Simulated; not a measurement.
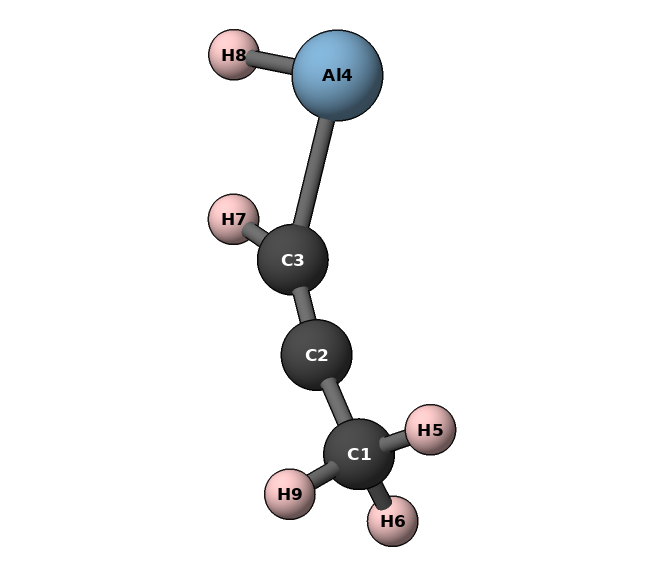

The questions are on Mulliken charges. The geometry was computed by an optimisation with PBE-D4/def2-SVP. No frequency run is at hand to confirm it as a minimum. Method: RKS PBE-D4/def2-SVP.

Which atom carries the highest charge (most positive or least negative)?

Answer. Al4 (0.18 e).

And the lowest?

Answer. C3 (−0.46 e).

Give the Mulliken charges atom by atom.

| atom | value (e) |
| --- | --- |
| C1 | 0.02 |
| C2 | 0.14 |
| C3 | −0.46 |
| Al4 | 0.18 |
| H5 | 0.07 |
| H6 | 0.07 |
| H7 | 0.11 |
| H8 | −0.20 |
| H9 | 0.07 |

Mulliken values depend strongly on the basis set and can even reverse the polarity of a bond.

Cost: the run behind this (9 atoms in its input) took 31 s (wall time) on 2 threads of Arm Neoverse V1. The host was shared, so the time is rough. The program was a development build.
